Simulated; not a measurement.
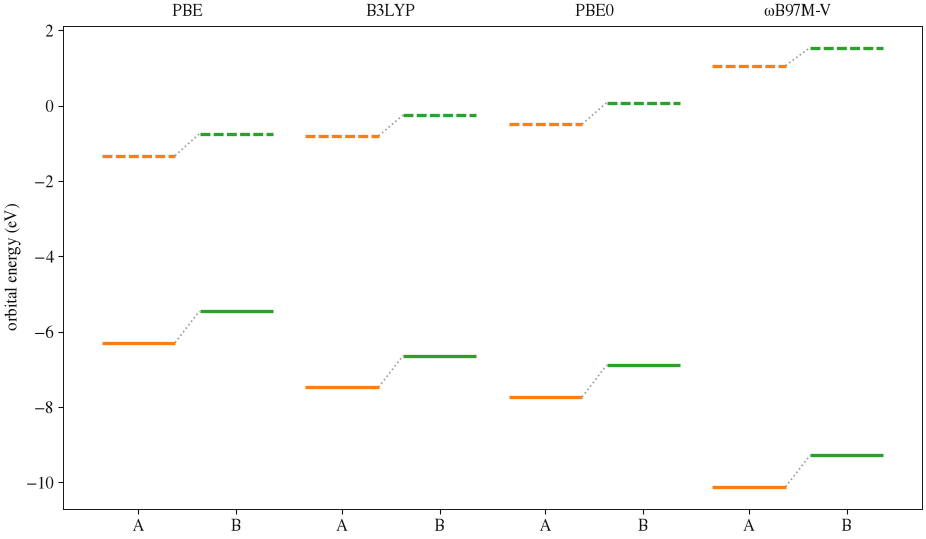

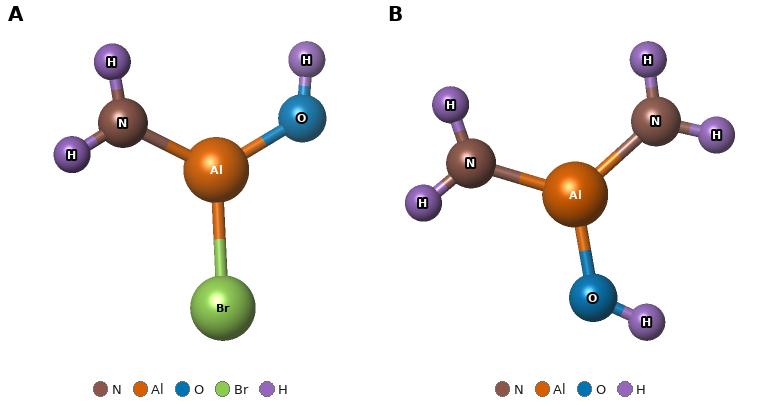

One change: A, AlNH₃OBr (SMILES [NH2][Al]([OH])[Br]), becomes B, AlN₂H₅O (SMILES [NH2][Al]([NH2])[OH]). Br on Al is replaced by NH₂. HOMO (solid) and LUMO (dashed) computed in def2-TZVPP at PBE0-D4/def2-TZVP geometries, both minima by their frequencies, gas phase. Empty levels above zero depend strongly on the basis.

### What does the change do to HOMO and LUMO?

PBE: the HOMO rises by 0.84 eV, the LUMO rises by 0.59 eV, and the separation goes from 4.96 to 4.71 eV. B3LYP: the HOMO rises by 0.84 eV, the LUMO rises by 0.55 eV, and the separation goes from 6.67 to 6.38 eV. PBE0: the HOMO rises by 0.85 eV, the LUMO rises by 0.57 eV, and the separation goes from 7.24 to 6.97 eV. ωB97M-V: the HOMO rises by 0.84 eV, the LUMO rises by 0.48 eV, and the separation goes from 11.18 to 10.82 eV.

### Do the functionals agree on the effect?

They agree on the direction for both levels; the HOMO shift lies between 0.84 and 0.85 eV and the LUMO shift between 0.48 and 0.59 eV, while the separations themselves differ by up to 6.2 eV between functionals.
